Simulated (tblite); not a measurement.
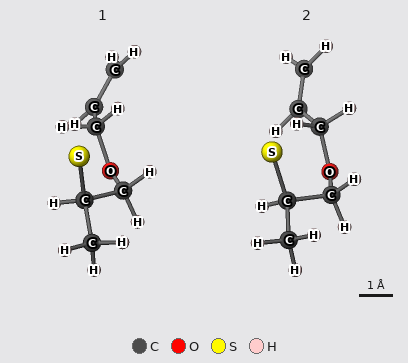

Two geometries of C$_{6}$H$_{11}$OS (charge −1), drawn at one scale. One is the start of a relaxation, the other its converged end. A ball-and-stick model, seen from a free direction.

Theory: tblite, GFN2-xTB geometry optimisation, gas phase. 

**Which one is relaxed?**

Structure 2 is the relaxed one. The atom that moves furthest after the best rigid fit is an H atom (1.06 Å). Largest moves by element: H 1.06 Å, S 0.69 Å, C 0.61 Å, O 0.48 Å. Near-neighbour distances that change, for instance: C–S 1.862 → 1.820 Å, C–O 1.446 → 1.410 Å, C–C 1.356 → 1.330 Å, C–C 1.497 → 1.475 Å. Bond angles that change, for instance: C–C–H 114.7° → 109.0°, C–C–O 105.8° → 110.8°, C–C–S 106.8° → 109.8°. Groups turn about C–O by about 40°. Over 128 geometry steps the energy falls by 0.320 eV. The run took 0.92 s on 1 thread of Intel(R) Xeon(R) Platinum 8488C (shared host).
